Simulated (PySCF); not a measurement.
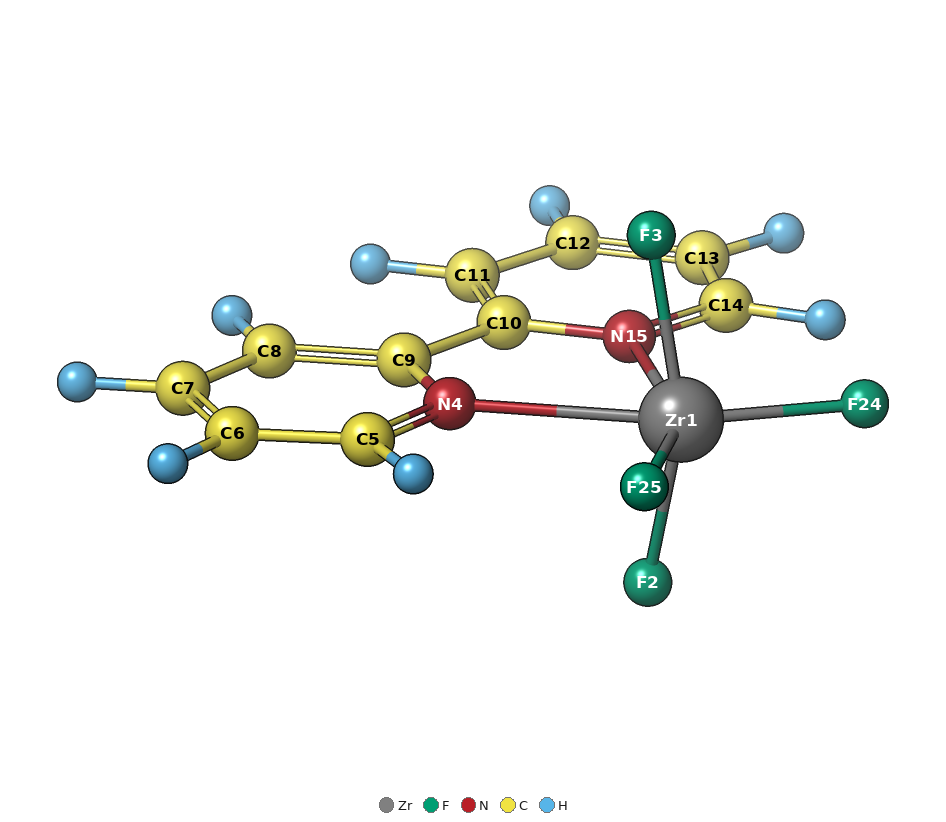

Depth is shown by fading: the farther an atom, the more it takes the colour of the background. The species is neutral and a spin singlet. The geometry was computed by an optimisation with PBE0-D3(BJ)/def2-SVP. No frequency run is at hand to confirm it as a minimum.

How is the 6-membered ring C10–C11–C12–C13–C14–N15 puckered?

Answer. It is planar. The Cremer–Pople amplitude Q is 0.00 Å.

Give the torsion angles round the ring, beginning with the bond from its second to its third atom.

Answer. 0°, 0°, 0°, 0°, 0°, 0°.

Cost: the PBE0-D3(BJ)/def2-SVP geometry optimisation behind this (25 atoms in its input) needed 9.3 min on 2 threads of Intel Xeon 6975P-C, with a peak memory of 2.6 GiB. The host was shared with other jobs.
